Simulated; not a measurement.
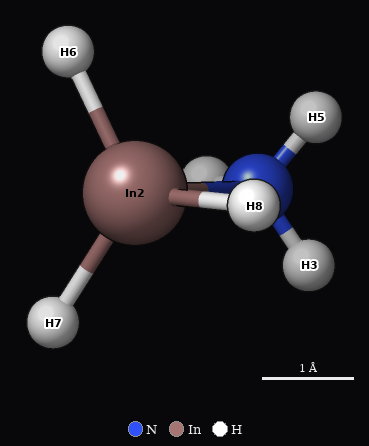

*The starting structure (ball-and-stick view, seen at a tilt; atoms are numbered from 1 in the order of the input). Sticks mark near contacts.*

Bond lengths as drawn: H–In 1.74 Å, H–N 1.02 Å and In–N 2.39 Å.

## Run report: InNH6, nudged elastic band

- system: InNH6, SMILES [NH3+][InH3-]
- method: RKS r2SCAN/def2-mTZVP

It belongs to a series of runs on one base structure; here: band between the two ends. Figures and captions count atoms from 1; the log counts them from 0 in places.

Input:
```yaml
crystal:
  periodic: [false, false, false]
  atoms:
    - { symbol: "N", position_ang: [-0.528193, 0.145362, -0.98403] }
    - { symbol: In, position_ang: [0.617217, -0.178539, 1.087684] }
    - { symbol: H, position_ang: [0.063329, -0.079559, -1.780047] }
    - { symbol: H, position_ang: [-1.356639, -0.440874, -1.048018] }
    - { symbol: H, position_ang: [-0.831373, 1.109574, -1.095927] }
    - { symbol: H, position_ang: [-0.702586, 0.311534, 2.112692] }
    - { symbol: H, position_ang: [0.927735, -1.878759, 0.875012] }
    - { symbol: H, position_ang: [1.902708, 0.954262, 0.776734] }
basis:
  gaussian: { orbitals: def2-mTZVP }
hamiltonian:
  xc: r2scan
neb:
  order_check: false
  images: 5
  f_tol: 0.03
  max_iterations: 60
  final_atoms:
    - { symbol: "N", position_ang: [-0.52806062, 0.14512926, -0.98357778] }
    - { symbol: In, position_ang: [0.61552506, -0.17749734, 1.08890105] }
    - { symbol: H, position_ang: [-1.17071067, -0.61806441, -1.17944048] }
    - { symbol: H, position_ang: [-1.07098698, 1.00479493, -0.98338922] }
    - { symbol: H, position_ang: [0.12269769, 0.19928793, -1.76296944] }
    - { symbol: H, position_ang: [-0.80457986, -0.18716055, 2.09775429] }
    - { symbol: H, position_ang: [1.35271522, -1.69718472, 0.66227701] }
    - { symbol: H, position_ang: [1.57559816, 1.2736959, 1.00454457] }
  initial_path:
    images:
      - { positions_ang: [[-0.528193, 0.145362, -0.98403], [0.617217, -0.178539, 1.087684], [0.063329, -0.079559, -1.780047], [-1.356639, -0.440874, -1.048018], [-0.831373, 1.109574, -1.095927], [-0.702586, 0.311534, 2.112692], [0.927735, -1.878759, 0.875012], [1.902708, 0.954262, 0.776734]] }
      - { positions_ang: [[-0.52856207, 0.1324923, -0.97859488], [0.5589726, -0.1688076, 1.00147161], [-0.09978986, -0.26537444, -1.73370201], [-1.40521121, -0.2099838, -0.97793054], [-0.61080835, 1.07579364, -1.22351823], [-0.71177475, 0.1820229, 2.1436103], [1.05050415, -1.83491287, 0.85167195], [1.83886749, 1.03177087, 0.8610918]] }
      - { positions_ang: [[-0.52893114, 0.1196226, -0.97315977], [0.5007282, -0.1590762, 0.91525923], [-0.26290872, -0.45118987, -1.68735701], [-1.45378341, 0.02090639, -0.90784308], [-0.39024371, 1.04201328, -1.35110947], [-0.7209635, 0.05251181, 2.17452859], [1.1732733, -1.79106675, 0.8283319], [1.77502698, 1.10927974, 0.94544961]] }
      - { positions_ang: [[-0.52930021, 0.1067529, -0.96772465], [0.4424838, -0.1493448, 0.82904684], [-0.42602757, -0.63700531, -1.64101202], [-1.50235562, 0.25179659, -0.83775562], [-0.16967906, 1.00823293, -1.4787007], [-0.73015226, -0.07699929, 2.20544689], [1.29604245, -1.74722062, 0.80499184], [1.71118647, 1.18678861, 1.02980741]] }
      - { positions_ang: [[-0.52888701, 0.11954502, -0.97300903], [0.50016422, -0.15872898, 0.91566491], [-0.67425527, -0.63069168, -1.48715484], [-1.35856607, 0.50279604, -0.88630015], [-0.07222014, 0.73858459, -1.57345695], [-0.75496146, -0.11371971, 2.16954936], [1.31493337, -1.73054199, 0.75742023], [1.66599036, 1.2157577, 1.02138646]] }
      - { positions_ang: [[-0.52847382, 0.13233714, -0.97829341], [0.55784464, -0.16811316, 1.00228298], [-0.92248297, -0.62437804, -1.33329766], [-1.21477652, 0.75379549, -0.93484468], [0.02523877, 0.46893626, -1.66821319], [-0.77977066, -0.15044013, 2.13365183], [1.3338243, -1.71386336, 0.70984862], [1.62079426, 1.2447268, 1.01296551]] }
      - { positions_ang: [[-0.52806062, 0.14512926, -0.98357778], [0.61552506, -0.17749734, 1.08890105], [-1.17071067, -0.61806441, -1.17944048], [-1.07098698, 1.00479493, -0.98338922], [0.12269769, 0.19928793, -1.76296944], [-0.80457986, -0.18716055, 2.09775429], [1.35271522, -1.69718472, 0.66227701], [1.57559816, 1.2736959, 1.00454457]] }
```

Machine: 1 thread of Arm Neoverse V1, 24 GiB of memory available, shared host.

Launched with:
```bash
dft run input.yaml --threads 1 --pin off --max-ram 2048MiB --backend cpu --events-out ev --progress --plain --runs-dir out
```

Output:
```
Engine: dft, aarch64-unknown-linux-gnu
Functional definition: r2SCAN
  parameter k0 = 0.174
  parameter k1 = 0.065
  parameter a1 = 4.9479
  exchange = r2scan_x(k0 = k0, k1 = k1, a1 = a1)
  correlation = r2scan_c
766 factors; their error is unknown
mean field evaluation 1: about -6756.1033 eV, gradient 5.9e1 eV
mean field evaluation 2: about -6745.6085 eV, gradient 8.6e1 eV
mean field evaluation 4: about -6762.6322 eV, gradient 1.5e0 eV
mean field evaluation 8: about -6762.6414 eV, gradient 2.0e-2 eV
mean field evaluation 16: about -6762.6241 eV, gradient 5.6e-5 eV
mean field -6762.62409246 eV, -248.5218515268 hartree, gradient 5.6e-5 eV, S^2 0.000000; 0 other end points of the search recorded, 0 dependent functions left out
the calculation of the forces begins
reference -6762.62411246 eV, -248.5218522618 hartree; 17, 17 occupied and 56, 56 virtual orbitals, 766 factors
766 factors; their error is unknown
mean field evaluation 32: about -6762.6241 eV, gradient 4.4e-5 eV
mean field -6762.62409484 eV, -248.5218516143 hartree, gradient 4.4e-5 eV, S^2 0.000000; 0 other end points of the search recorded, 0 dependent functions left out
[... from here on the field's lines of each further geometry are left out, up to the last ...]
NEB iter   1: max|band force component| = 5.292e0 eV/Å  barrier→ = 0.9077 eV  barrier← = 0.9077 eV  Δτ_max = 0.2000 Å  (174 SCF iters)
NEB iter   2: max|band force component| = 1.468e0 eV/Å  barrier→ = 0.1508 eV  barrier← = 0.1508 eV  Δτ_max = 0.1390 Å  (142 SCF iters)
NEB iter   3: max|band force component| = 4.843e-1 eV/Å  barrier→ = 0.0406 eV  barrier← = 0.0406 eV  CI = image 3  Δτ_max = 0.1202 Å  (135 SCF iters)
NEB iter   4: max|band force component| = 1.621e-1 eV/Å  barrier→ = 0.0135 eV  barrier← = 0.0135 eV  CI = image 3  Δτ_max = 0.0287 Å  (137 SCF iters)
NEB iter   5: max|band force component| = 1.035e-1 eV/Å  barrier→ = 0.0076 eV  barrier← = 0.0076 eV  CI = image 3  Δτ_max = 0.0151 Å  (141 SCF iters)
NEB iter   6: max|band force component| = 4.134e-2 eV/Å  barrier→ = 0.0071 eV  barrier← = 0.0071 eV  CI = image 3  Δτ_max = 0.0071 Å  (142 SCF iters)
the calculation of the forces begins
reference -6762.62214804 eV, -248.5217800704 hartree; 17, 17 occupied and 56, 56 virtual orbitals, 766 factors
766 factors; their error is unknown
mean field -6762.61706766 eV, -248.5215933702 hartree, gradient 1.6e-5 eV, S^2 0.000000; 1 other end points of the search recorded, 0 dependent functions left out
the calculation of the forces begins
reference -6762.61708724 eV, -248.5215940897 hartree; 17, 17 occupied and 56, 56 virtual orbitals, 766 factors
NEB iter   7: max|band force component| = 1.316e-2 eV/Å  barrier→ = 0.0070 eV  barrier← = 0.0070 eV  CI = image 3  Δτ_max = 0.0000 Å  (238 SCF iters)
```

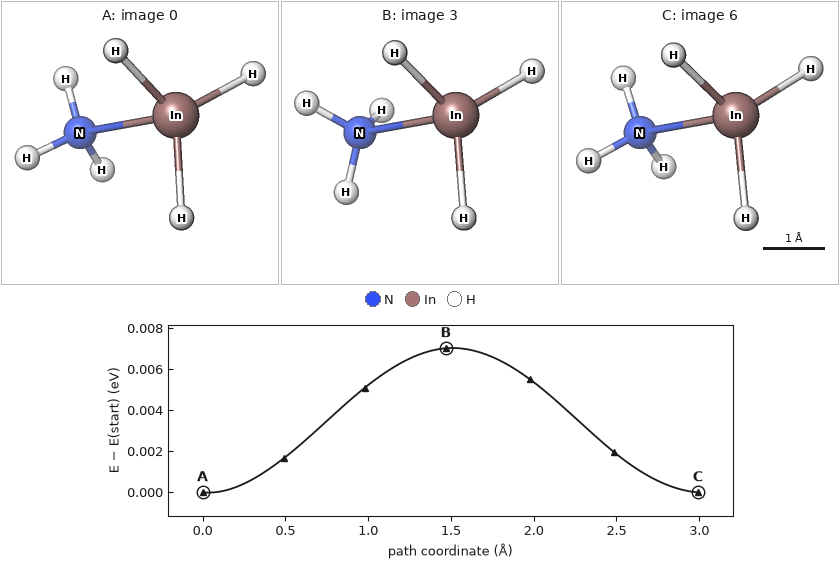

*Images of the last band (counted from 0; ball-and-stick, seen at a tilt) above the energy along the path; the line is a cubic interpolation that uses the forces.*

The highest image is number 3, 0.007 eV above the start and 0.007 eV above the end (the climbing image); start and end have the same energy. The path is 2.99 Å long. The band converged in 7 iterations.

```
Total energy: -6762.61708724 eV, -248.5215940897 hartree
Atom 0 at    -0.529982     0.148083    -0.988498 Å, force    -0.010996    -0.010955     0.002602 eV/Å
Atom 1 at     0.617523    -0.180323     1.090982 Å, force    -0.002781     0.000010    -0.011332 eV/Å
Atom 2 at    -0.394018    -0.638097    -1.618769 Å, force     0.003507     0.001422     0.005276 eV/Å
Atom 3 at    -1.531504     0.253454    -0.848286 Å, force     0.003587     0.001461     0.000480 eV/Å
Atom 4 at    -0.202104     0.981518    -1.469156 Å, force     0.003883     0.009331    -0.002171 eV/Å
Atom 5 at    -0.788071    -0.059682     2.112307 Å, force    -0.002151     0.000347     0.001543 eV/Å
Atom 6 at     1.247269    -1.759844     0.714385 Å, force     0.002533    -0.004157     0.002537 eV/Å
Atom 7 at     1.673085     1.197893     0.951135 Å, force     0.002417     0.002542     0.001064 eV/Å
Dipole moment:    -0.492956     0.141171    -0.891590 e Å
this run last wrote the band of iteration 7 to [file]
```

The last band as extended XYZ (Å, eV, eV/Å):
```
8
Properties=species:S:1:pos:R:3:forces:R:3 image=0 energy=-6762.62409
N    -0.5282    0.1454   -0.9840    0.0016   0.0000   0.0042
In    0.6172   -0.1785    1.0877    0.0017   0.0004   0.0022
H     0.0633   -0.0796   -1.7800   -0.0034   0.0008   0.0019
H    -1.3566   -0.4409   -1.0480    0.0017   0.0020  -0.0031
H    -0.8314    1.1096   -1.0959    0.0006  -0.0037  -0.0020
H    -0.7026    0.3115    2.1127   -0.0048   0.0014   0.0023
H     0.9277   -1.8788    0.8750   -0.0006  -0.0046  -0.0030
H     1.9027    0.9543    0.7767    0.0032   0.0039  -0.0026
8
Properties=species:S:1:pos:R:3:forces:R:3 image=1 energy=-6762.62243
N    -0.5290    0.1455   -0.9844    0.0055   0.0038  -0.0033
In    0.6168   -0.1794    1.0890   -0.0003   0.0009  -0.0012
H    -0.0434   -0.3057   -1.7556    0.0004  -0.0011   0.0015
H    -1.4714   -0.2350   -0.9567    0.0000  -0.0034  -0.0014
H    -0.6084    1.1326   -1.2152   -0.0057  -0.0002   0.0041
H    -0.7393    0.1884    2.1183    0.0003   0.0018   0.0001
H     1.0380   -1.8479    0.8200   -0.0018  -0.0006  -0.0001
H     1.8289    1.0444    0.8288    0.0016  -0.0013   0.0003
8
Properties=species:S:1:pos:R:3:forces:R:3 image=2 energy=-6762.61899
N    -0.5299    0.1468   -0.9869   -0.0055  -0.0039  -0.0013
In    0.6172   -0.1796    1.0895   -0.0006   0.0007  -0.0019
H    -0.2023   -0.4992   -1.7005    0.0021   0.0040   0.0013
H    -1.5317    0.0044   -0.8867    0.0062  -0.0026  -0.0003
H    -0.3925    1.0884   -1.3451   -0.0020   0.0025   0.0009
H    -0.7668    0.0703    2.1169   -0.0004   0.0013   0.0012
H     1.1407   -1.8097    0.7685   -0.0016  -0.0018   0.0010
H     1.7576    1.1216    0.8883    0.0019  -0.0002  -0.0009
8
Properties=species:S:1:pos:R:3:forces:R:3 image=3 energy=-6762.61707
N    -0.5300    0.1481   -0.9885   -0.0110  -0.0110   0.0026
In    0.6175   -0.1803    1.0910   -0.0028   0.0000  -0.0113
H    -0.3940   -0.6381   -1.6188    0.0035   0.0014   0.0053
H    -1.5315    0.2535   -0.8483    0.0036   0.0015   0.0005
H    -0.2021    0.9815   -1.4692    0.0039   0.0093  -0.0022
H    -0.7881   -0.0597    2.1123   -0.0022   0.0003   0.0015
H     1.2473   -1.7598    0.7144    0.0025  -0.0042   0.0025
H     1.6731    1.1979    0.9511    0.0024   0.0025   0.0011
8
Properties=species:S:1:pos:R:3:forces:R:3 image=4 energy=-6762.61858
N    -0.5291    0.1474   -0.9873   -0.0095   0.0034  -0.0131
In    0.6166   -0.1800    1.0900   -0.0007   0.0000  -0.0011
H    -0.6540   -0.7289   -1.4878   -0.0004   0.0021   0.0068
H    -1.4526    0.5487   -0.8459    0.0065  -0.0007   0.0036
H    -0.0180    0.7759   -1.6019    0.0041  -0.0048   0.0035
H    -0.7972   -0.1082    2.1049   -0.0006  -0.0017   0.0004
H     1.2889   -1.7384    0.6980    0.0016   0.0002  -0.0006
H     1.6375    1.2265    0.9740   -0.0009   0.0015   0.0005
8
Properties=species:S:1:pos:R:3:forces:R:3 image=5 energy=-6762.62213
N    -0.5279    0.1458   -0.9849   -0.0027   0.0072  -0.0069
In    0.6158   -0.1799    1.0896    0.0001   0.0011  -0.0009
H    -0.9277   -0.7211   -1.3350   -0.0016   0.0002   0.0032
H    -1.2895    0.8132   -0.8913    0.0021  -0.0008   0.0028
H     0.0973    0.5018   -1.7036    0.0019  -0.0074   0.0012
H    -0.8018   -0.1415    2.1009   -0.0006  -0.0017  -0.0004
H     1.3169   -1.7223    0.6855    0.0013   0.0008  -0.0013
H     1.6092    1.2470    0.9830   -0.0006   0.0007   0.0022
8
Properties=species:S:1:pos:R:3:forces:R:3 image=6 energy=-6762.62410
N    -0.5281    0.1451   -0.9836    0.0044  -0.0014   0.0067
In    0.6155   -0.1775    1.0889    0.0024  -0.0005   0.0021
H    -1.1707   -0.6181   -1.1794   -0.0033  -0.0010  -0.0021
H    -1.0710    1.0048   -0.9834   -0.0030   0.0027  -0.0013
H     0.1227    0.1993   -1.7630   -0.0001   0.0002  -0.0033
H    -0.8046   -0.1872    2.0978    0.0012   0.0002  -0.0037
H     1.3527   -1.6972    0.6623   -0.0004   0.0015   0.0013
H     1.5756    1.2737    1.0045   -0.0013  -0.0017   0.0003
```

Results in brief:

```json
{"quantity": "outcome", "value": "converged"}
{"quantity": "highest image above the start", "value": "0.007 eV"}
{"quantity": "highest image above the end", "value": "0.007 eV"}
{"quantity": "wall time", "value": "2.4 min"}
{"quantity": "peak memory", "value": "0.13 GiB"}
```

Notes:

Whether the highest image is a saddle point, and of what order, was not checked.
